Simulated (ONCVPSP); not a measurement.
**N: generating and testing an ONCV potential**

Aim: build the potential from the settings below, then test how well it stands in for the atom: other configurations, scattering, ghost states and the plane-wave cutoff that it needs.

The numbers are computed with ONCVPSP 4.0.1.1 (patched build) (PBE, scalar-relativistic, spin-unpolarised reference atom).

### 1 Starting point

The settings as typed:

```
element                 : nitrogen (N, Z = 7)
type                    : optimised norm-conserving Vanderbilt (ONCV)
frozen core             : [He]
valence charge          : 5
reference configuration : 2s2 2p3
partial waves           : 2s: rc 0.95 bohr, ncon 4, nbas 7, qcut 5.6 1/bohr, 3 projectors, debl 1.1 Ha; 2p: rc 1.40 bohr, ncon 4, nbas 9, qcut 10.5 1/bohr, 1 projector; d scattering state at 0.42 Ha: rc 1.35 bohr, ncon 4, nbas 8, qcut 8.3 1/bohr, 1 projector
local potential         : polynomial inside 0.85 bohr (lpopt 5, dvloc0 1 Ha)
core correction         : Teter function, fcfact 5.75, rcfact 1.45
```

The nodes and maxima of the atom's own shells, from an earlier all-electron run, set the scale for the radii.

All-electron outer shells of the reference configuration (PBE, scalar-relativistic, ld1.x):

| shell | level (eV) | outermost node (bohr) | outermost maximum (bohr) |
| --- | --- | --- | --- |
| 1s | -384.72 | – | 0.15 |
| 2s | -18.58 | 0.32 | 1.02 |
| 2p | -7.09 | – | 0.98 |

### 2 Generation

File N.dat:

```
# ATOM AND REFERENCE CONFIGURATION
# atsym  z   nc   nv     iexc    psfile
  N 7.00    1    2        4      upf
#
#   n    l    f
    1    0    2.00
    2    0    2.00
    2    1    3.00
#
# PSEUDOPOTENTIAL AND OPTIMIZATION
# lmax
    2
#
#   l,   rc,      ep,       ncon, nbas, qcut
    0    0.95    0.00    4    7    5.60
    1    1.40    0.00    4    9   10.50
    2    1.35    0.42    4    8    8.30
#
# LOCAL POTENTIAL
# lloc, lpopt,  rc(5),   dvloc0
    4    5    0.85    1.00
#
# VANDERBILT-KLEINMAN-BYLANDER PROJECTORs
# l, nproj, debl
    0    3    1.10
    1    1    0.70
    2    1    0.70
#
# MODEL CORE CHARGE
# icmod, fcfact, rcfact
    3    5.75    1.45
#
# LOG DERIVATIVE ANALYSIS
# epsh1, epsh2, depsh
   -2.00    5.00    0.02
#
# OUTPUT GRID
# rlmax, drl
    6.00    0.01
#
# TEST CONFIGURATIONS
# ncnf
    4
# nvcnf
#   n    l    f
    2
    2    0    2.00
    2    1    2.00
#
    2
    2    0    2.00
    2    1    1.00
#
    2
    2    0    2.00
    2    1    0.00
#
    2
    2    0    0.00
    2    1    5.00
#
```

On the command line:

```bash
$ oncvpsp.x < N.dat > N.out
```

The output, N.out (without the consistency checks and plot data):

```text
ONCVPSP  (Optimized Norm-Conservinng Vanderbilt PSeudopotential)
scalar-relativistic version 4.0.1.1, modified

#   n    l    f        energy (Ha)
    1    0    2.00    -1.4138222E+01
    2    0    2.00    -6.8290674E-01
    2    1    3.00    -2.6054783E-01

Reference configufation results
  iterations    23
  all-electron total energy (Ha)   -5.44530351D+01

Begin loop to  construct optimized pseudo wave functions
and semi-local pseudopoentials for all angular momenta

   Wellstate for l =  0  n =  3
     eigenvalue =   0.4171
     asymptotic potential =   0.9171
     half-point radius =  3.9863

   Wellstate for l =  0  n =  4
     eigenvalue =   1.5171
     asymptotic potential =   2.0171
     half-point radius =  3.9185

Calculating optimized projector #   1

 for l=   0

    Fraction of norm inside rc  0.290395
    Optimizing pswf for qcut=   5.60 a_B^-1,  ecut=  15.67 Ha
    Residual kinetic energy error=  1.38D-02 Ha

    Energy error per electron        Cutoff
         Ha          eV             Ha
         0.01000     0.27211       17.43
         0.00100     0.02721       98.79
         0.00010     0.00272      130.41
         0.00001     0.00027      152.23

Calculating optimized projector #   2

 for l=   0

    Fraction of norm inside rc  0.068201
    Optimizing pswf for qcut=   5.60 a_B^-1,  ecut=  15.67 Ha
    Residual kinetic energy error=  4.63D-03 Ha

    Energy error per electron        Cutoff
         Ha          eV             Ha
         0.01000     0.27211       11.64
         0.00100     0.02721       24.44
         0.00010     0.00272      109.09
         0.00001     0.00027      191.51

Calculating optimized projector #   3

 for l=   0

    Fraction of norm inside rc  0.057580
    Optimizing pswf for qcut=   5.60 a_B^-1,  ecut=  15.67 Ha
    Residual kinetic energy error=  6.19D-03 Ha

    Energy error per electron        Cutoff
         Ha          eV             Ha
         0.01000     0.27211       13.31
         0.00100     0.02721       24.52
         0.00010     0.00272      153.50
         0.00001     0.00027      198.01

Calculating optimized projector #   1

 for l=   1

    Fraction of norm inside rc  0.551652
    Optimizing pswf for qcut=  10.49 a_B^-1,  ecut=  55.00 Ha
    Residual kinetic energy error=  7.92D-08 Ha

    Energy error per electron        Cutoff
         Ha          eV             Ha
         0.01000     0.27211       23.25
         0.00100     0.02721       32.11
         0.00010     0.00272       39.58
         0.00001     0.00027       45.53

   Wellstate for l =  2  n =  3
     eigenvalue =   0.4200
     asymptotic potential =   0.9200
     half-point radius =  5.4399

Calculating optimized projector #   1

 for l=   2

    Fraction of norm inside rc  0.011849
    Optimizing pswf for qcut=   8.30 a_B^-1,  ecut=  34.45 Ha
    Residual kinetic energy error=  1.94D-07 Ha

    Energy error per electron        Cutoff
         Ha          eV             Ha
         0.01000     0.27211        2.36
         0.00100     0.02721        7.25
         0.00010     0.00272       15.09
         0.00001     0.00027       23.08

Construct Vanderbilt / Kleinmman-Bylander projectors

B matrix Hermiticity error, ll=   0
   1   2    4.2015E-05
   1   3   -8.7911E-05
   2   3    2.4088E-05

  Orthonormal projector coefficients -1.6669E+02  2.3810E+01  5.4473E+00

Model core correction analysis
  based on d2Exc/dn_idn_j

d2excae - all-electron derivatives

   -5.195951D-02   -4.408260D-02
   -4.408555D-02   -4.150166D-02

d2excps - pseudofunction derivatives with no core correction

   -5.108121D-02   -4.591982D-02
   -4.592150D-02   -4.408244D-02

rms 2nd derivative error    1.882679E-03

rmatch, rhocmatch    0.4553    5.8481

Teter function model core charge with specified parameters

d2excps - pseudofunction derivatives with core correction

   -5.111116D-02   -4.537610D-02
   -4.537857D-02   -4.290596D-02

rms 2nd derivative error    1.228492E-03

Pseudoatom total energy   -9.679967

Diagnostic tests using Vanderbilt-Kleinman-Bylander pseudopotentials
  1 or more projectors used as specified by nproj input data

   l    rcore       rmatch      e in        delta e   norm test  slope test

   0   0.9502639   0.9791160  -0.6829067  -0.0000094   1.0000343   0.9999081
   0   0.9502639   0.9791160   0.4170933   0.0000115   1.0001469   1.0001469
   0   0.9502639   0.9791160   1.5170933   0.0000180   1.0001910   1.0001910

   1   1.4018870   1.4444513  -0.2605478  -0.0000028   0.9999990   1.0000114

   2   1.3524621   1.3935258   0.4200000   0.0000163   1.0000015   1.0000015

 Testing for bound ghosts
   n   l    E NL Schr. Eq   E Basis Diag.   E Cutoff

       0                      -14.821815    288.39  WARNING - GHOST(-)
   1   0       -0.682916       -0.628415    288.39

   2   1       -0.260551       -0.248904    153.51

 Testing for highly-localized positive-energy ghosts
       l    <radius>/rc     E Basis Diag.   E Cutoff

Test configuration 0

   n   l     f        eae           eps        diff
   1   0  2.0000  -14.13822183
   2   0  2.0000   -0.68290674   -0.68291616   -9.43D-06
   2   1  3.0000   -0.26054783   -0.26055060   -2.77D-06

    Total energies and differences
      AE_ref= -5.44530351D+01  AE_tst= -5.44530351D+01  dif=  0.00D+00
      PS_ref= -9.67996742D+00  PS_tst= -9.67996742D+00  dif=  1.78D-15
      PSP excitation error= -1.78D-15

Test configuration 1

   n   l     f        eae           eps        diff
   1   0  2.0000  -14.76144207
   2   0  2.0000   -1.19296401   -1.19307388   -1.10D-04
   2   1  2.0000   -0.76027961   -0.75946146    8.18D-04

    Total energies and differences
      AE_ref= -5.44530351D+01  AE_tst= -5.39535657D+01  dif=  4.99D-01
      PS_ref= -9.67996742D+00  PS_tst= -9.18073335D+00  dif=  4.99D-01
      PSP excitation error=  2.35D-04

Test configuration 2

   n   l     f        eae           eps        diff
   1   0  2.0000  -15.57681778
   2   0  2.0000   -1.80659260   -1.80506840    1.52D-03
   2   1  1.0000   -1.37852229   -1.37316573    5.36D-03

    Total energies and differences
      AE_ref= -5.44530351D+01  AE_tst= -5.28932188D+01  dif=  1.56D+00
      PS_ref= -9.67996742D+00  PS_tst= -8.12294832D+00  dif=  1.56D+00
      PSP excitation error=  2.80D-03

Test configuration 3

   n   l     f        eae           eps        diff
   1   0  2.0000  -16.56788995
   2   0  2.0000   -2.50354763   -2.49495591    8.59D-03

    Total energies and differences
      AE_ref= -5.44530351D+01  AE_tst= -5.11629894D+01  dif=  3.29D+00
      PS_ref= -9.67996742D+00  PS_tst= -6.40399333D+00  dif=  3.28D+00
      PSP excitation error=  1.41D-02

Test configuration 4

   n   l     f        eae           eps        diff
   1   0  2.0000  -14.19691401
   2   1  5.0000   -0.29006931   -0.29044260   -3.73D-04

    Total energies and differences
      AE_ref= -5.44530351D+01  AE_tst= -5.36063028D+01  dif=  8.47D-01
      PS_ref= -9.67996742D+00  PS_tst= -8.83469903D+00  dif=  8.45D-01
      PSP excitation error=  1.46D-03
```

It took 2.4 s on 1 thread of Neoverse-V2, shared host.

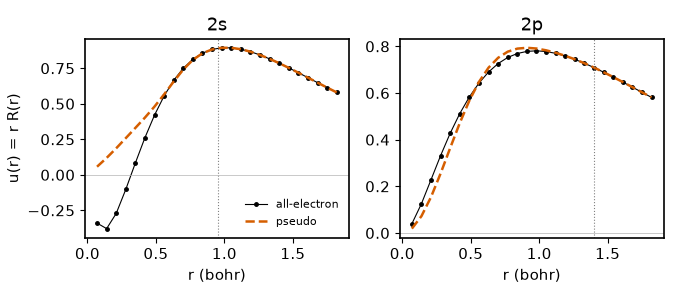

All-electron and pseudo partial waves (2s, 2p), with the matching radii dotted. The curves join 26 sampled radii.

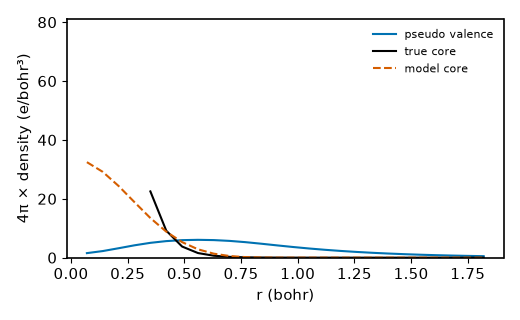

Valence density, true core and model core. The true core is left out near the nucleus, where the program caps it.

### 3 The configuration tests of the same run

The tests as a table, with energies relative to 2s2 2p3.

| valence configuration | charge | ΔE all-electron (eV) | error AE − PS (meV) |
| --- | --- | --- | --- |
| 2s2 2p2 | +1 | 13.591 | +6.4 |
| 2s2 2p1 | +2 | 42.445 | +76 |
| 2s2 2p0 | +3 | 89.527 | +384 |
| 2s0 2p5 | 0 | 23.041 | +40 |

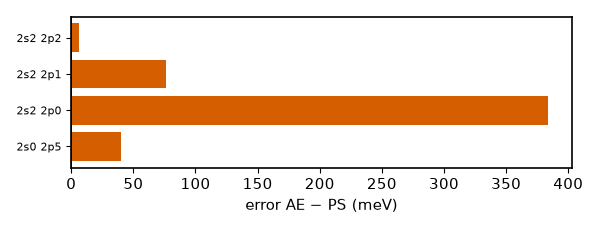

Error of the potential in each test configuration.

### 4 Scattering by logarithmic derivatives

Taken from the files of the generation run. The phase is arctan(r·R′/R) of the radial function R, unwrapped, with energies in Ha. A pole is an energy at which the radial function vanishes at the test radius. The pseudo phase is shifted by a multiple of π to meet the all-electron one at the reference energy. Levels narrower than the energy grid can be missing from the poles. The last column is the largest difference on the grid between −0.5 and +0.5 Ha.

```tsv
channel	radius (bohr)	reference (Ha)	poles AE	poles PS	window around the reference with phases within 0.05 rad (Ha)	largest difference near zero (rad)
s	0.96	-0.68	none	none	the whole range	0.000
p	1.42	-0.26	0.98	0.99	below 2.7	0.001
d	1.37	0.42	none	none	the whole range	0.000
```

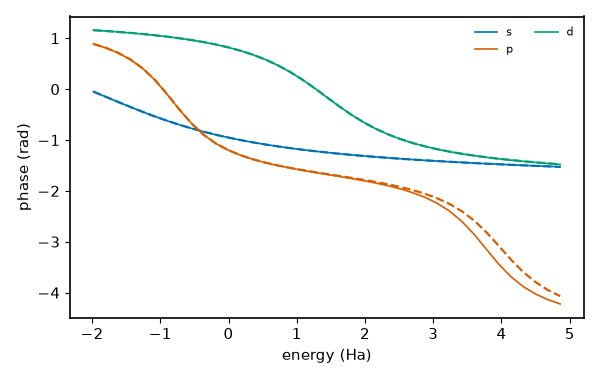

All-electron (solid) and pseudo (dashed) phases against energy.

### 5 Plane-wave cutoff and ghosts

From the same output: the cutoffs (Ha) at which the residual kinetic energy of the hardest occupied pseudo-wave falls to 1 and 0.1 mHa per electron are 99 Ha and 130 Ha.

The program's own ghost test: GHOST(-) flagged for s at -403.3 eV; no localised positive-energy state flagged.

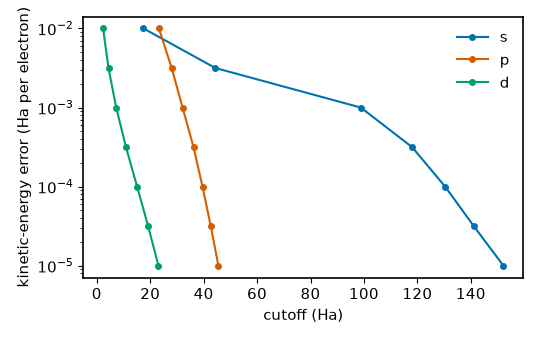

Convergence profile of the first projector's wave in each channel.

### 6 Summary of results

```
                                                quantity                  value
  cutoffs for 1 and 0.1 mHa per electron, occupied waves       99 Ha and 130 Ha
                                            bound ghosts        s at -403.32 eV
                                          GHOST(+) flags     none at low energy
                            largest test error (AE − PS)  +384 meV, for 2s2 2p0
largest phase difference near zero energy, channels read              0.001 rad
 rms error of d²Exc/dn², without and with the model core      1.88 and 1.23 mHa
```

In words: It has a bound ghost (s), a state that the atom doesn't have, and that rules the file out. Close by lies the frozen 1s level (-384.7 eV). The worst unpolarised test, 2s2 2p0, is off by 384 meV on 89.5 eV; by total energies transferability rates as poor. That test lies far up in energy; among those under 40 eV, nearer to bonding, the largest error is 40 meV. The potential is very hard: the looser tolerance needs 99 Ha. At the looser tolerance the 2s wave is the slowest; 2p needs 32 Ha. Near zero energy the phases of the channels with partial waves agree within 0.001 rad. These are tests on the free atom; a crystal test is still owed.
